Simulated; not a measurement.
# States layer by layer in 1T-PtS₂ monolayer

The density of states of 1T-PtS₂ monolayer, projected onto the atoms of each layer (PBE-D3(BJ), 18 × 18 k-points in the plane). Symbols along the top name the layers, the dashed line is the valence edge. The brightest or darkest 1 % of values share one colour.

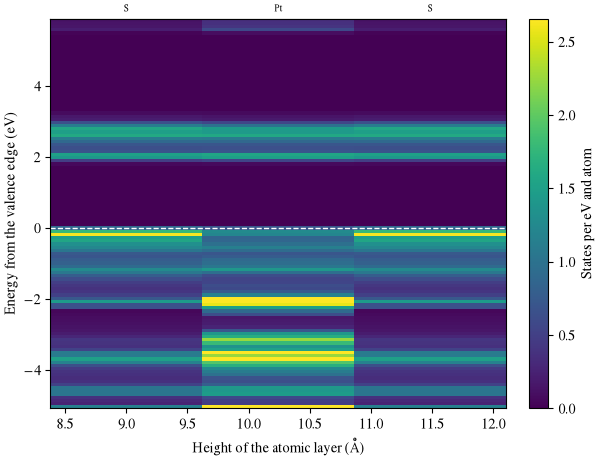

On this mesh of k-points the gap is 1.82 eV, and no layer has states in it. In the top 1 eV of the valence band the S layers at 9.0 and 11.5 Å have the most states per atom (1.25 per eV), in the lowest 1 eV of the conduction band several layers, among them the Pt one at 10.2 Å, (1.02). Spin–orbit coupling is left out.

Unless a measurement is named, the values are calculated.

Run time: 25 s on 2 threads of Arm Neoverse V2, shared host (SCF, bands and DOS, PBE-D3(BJ), PtS2, 3 atoms, k-mesh 18×18×1, cutoff 420 eV).
